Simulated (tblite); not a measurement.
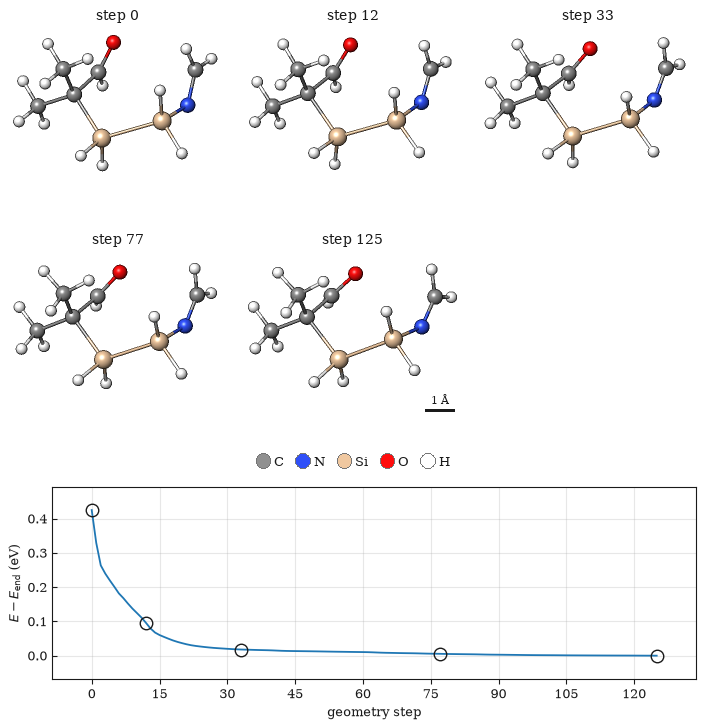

Frames of a relaxation of C5H13NOSi2, marked on the history of the run. A ball-and-stick model, seen at a tilt.

Theory: tblite, GFN2-xTB geometry optimisation, gas phase. 

### What happens along the run?

The largest move after the best rigid fit is that of an H atom, 0.57 Å. By element the largest moves are H 0.57 Å, O 0.38 Å, Si 0.34 Å, N 0.32 Å, C 0.22 Å. Near-neighbour distances that change, for instance: C–C 1.538 → 1.473 Å, C–N 1.292 → 1.249 Å, N–Si 1.749 → 1.714 Å, C–C 1.551 → 1.523 Å. Among the angles between lasting bonds that change: C–N–Si 116.1° → 135.3°, N–Si–H 109.7° → 118.9°, N–Si–H 108.4° → 101.2°. Among other motions, groups turn about C–C by about 20°. Over 125 geometry steps the energy falls by 0.425 eV. Cost: 4.3 s on 1 thread of Intel(R) Xeon(R) Processor @ 2.50GHz, with other jobs on the host. From step 0 to 12: an H atom moves most (0.20 Å), energy −0.329 eV. From step 12 to 33: an H atom moves most (0.27 Å), energy −0.078 eV. From step 33 to 77: an H atom moves most (0.24 Å), energy −0.013 eV. From step 77 to 125: H atoms move most (0.23 Å), energy −0.005 eV.

| step | E − E(0), eV |
| --- | --- |
| 0 | 0.0000 |
| 1 | -0.0958 |
| 2 | -0.1615 |
| 3 | -0.1855 |
| 4 | -0.2052 |
| 5 | -0.2239 |
| 6 | -0.2432 |
| 7 | -0.2572 |
| 8 | -0.2729 |
| 9 | -0.2876 |
| 10 | -0.3006 |
| 16 | -0.3705 |
| 22 | -0.3947 |
| 28 | -0.4034 |
| 34 | -0.4076 |
| 40 | -0.4097 |
| 46 | -0.4119 |
| 52 | -0.4131 |
| 58 | -0.4143 |
| 64 | -0.4164 |
| 71 | -0.4181 |
| 77 | -0.4197 |
| 83 | -0.4209 |
| 89 | -0.4222 |
| 95 | -0.4231 |
| 101 | -0.4238 |
| 107 | -0.4243 |
| 113 | -0.4246 |
| 119 | -0.4249 |
| 125 | -0.4252 |
